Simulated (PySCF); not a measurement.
# C4H9F3Si (SMILES C[SiH2]CC(F)(F)CF): what the fields show

Input file:

```
{"job": {"kind": "nmr", "xc": "PBE0", "basis": "pcSseg-1"}, "charge": 0, "multiplicity": 1}
C      2.169695    -0.637154    -0.087286
Si     1.011836     0.263056     1.112682
C     -0.118467     1.478703     0.157428
C     -1.038523     0.831454    -0.843101
F     -0.328922     0.184581    -1.821567
F     -1.741959     1.786340    -1.533016
C     -2.024302    -0.188956    -0.263225
F     -2.444844     0.184455     0.979841
H      1.623644    -1.232048    -0.814337
H      2.783740     0.066815    -0.642894
H      2.838651    -1.302881     0.449677
H      1.771211     1.104142     2.044223
H      0.180732    -0.690947     1.855479
H     -0.743703     2.032034     0.856362
H      0.486169     2.207035    -0.384688
H     -2.906325    -0.267225    -0.906217
H     -1.525630    -1.157913    -0.169271
```

Launched as:

```sh
OMP_NUM_THREADS=1 python probes_run.py task.json out
```

Geometry: GFN2-xTB.

Level of theory: PySCF 2.14.0, PBE0/pcSseg-1, SCF density, gas phase, non-relativistic.

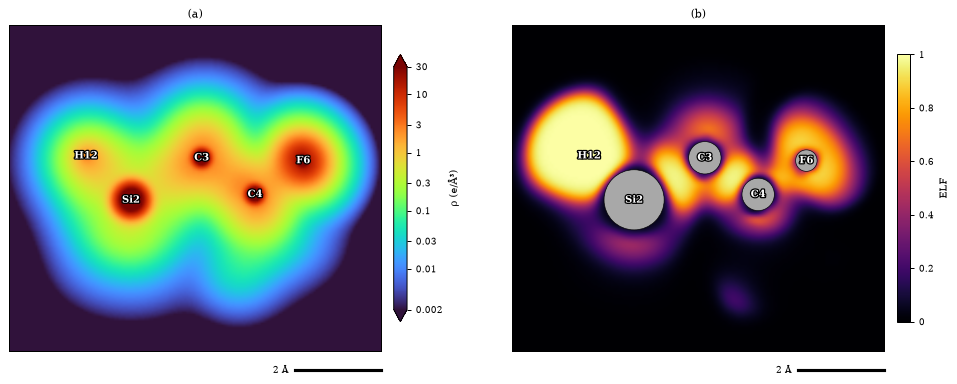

Figure 1. (a) electron density; (b) electron localisation function on the plane of atoms Si2, C3 and C4. Grey discs cover the atomic cores in the ELF map.

> Read the bonding off the picture.

The plane passes through Si, C, F and H nuclei. C–F (1.37 Å): the density is about 2.2 e/Å³ at the midpoint, with its minimum of 1.7 e/Å³ about 0.5 Å from C; the ELF peaks at about 0.85 between the atoms (a shared but strongly polarised pair). C–C (1.51 Å): the density is about 1.8 e/Å³ at the midpoint; the ELF peaks at about 0.95 between the atoms; localised, covalent bonding. C–Si (1.92 Å): ρ is about 0.89 e/Å³ halfway; the ELF peaks at about 0.95 between the atoms; a shared electron pair. Si–H (1.47 Å): the density is about 0.81 e/Å³ at the midpoint; the ELF climbs to about 1 towards the hydrogen, as it does in any bond to H. The ELF also peaks beside F6, away from the bonds: lone-pair regions.

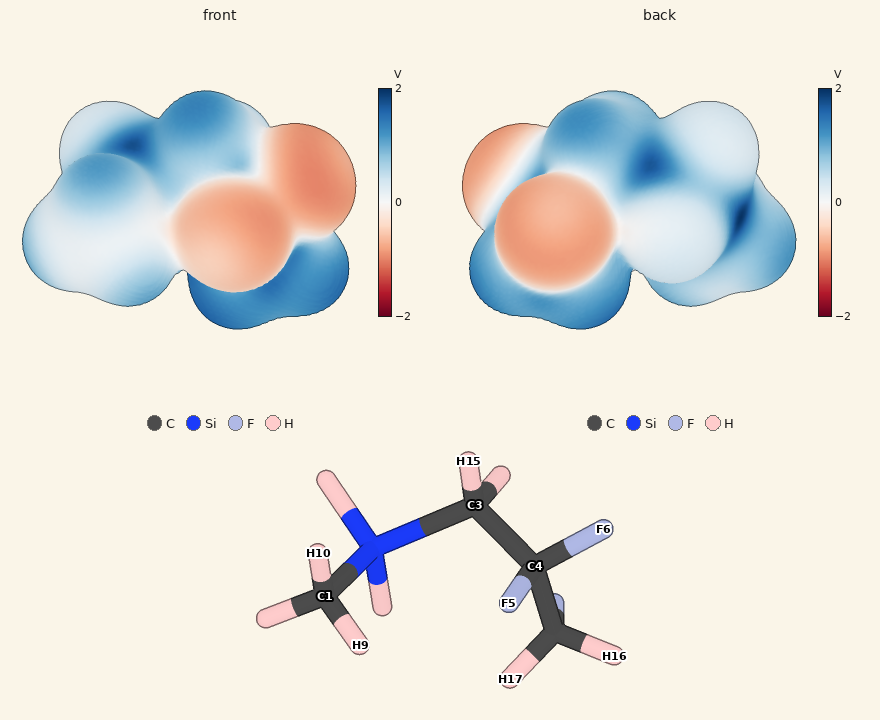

Figure 2. The molecular electrostatic potential painted on the density surface at 0.004 e/bohr³, seen from the front and from behind; red is negative and blue positive. The bare structure is drawn below in the same view.

> Which sites attract a positive test charge, and which a negative one?

A positive charge is drawn to the negative regions and a negative charge to the positive ones. The most negative region (about −1.0 V) lies over F6, the most positive (about +1.9 V) over Si2.

> What dipole moment does the calculation give?

Its dipole moment is 1.38 D.

Cost: the PBE0/pcSseg-1 NMR shielding run behind this (17 atoms in its input) took 62 s of wall time on one thread of Arm Neoverse N1, with a peak memory of 0.84 GiB. The host was shared with other jobs.
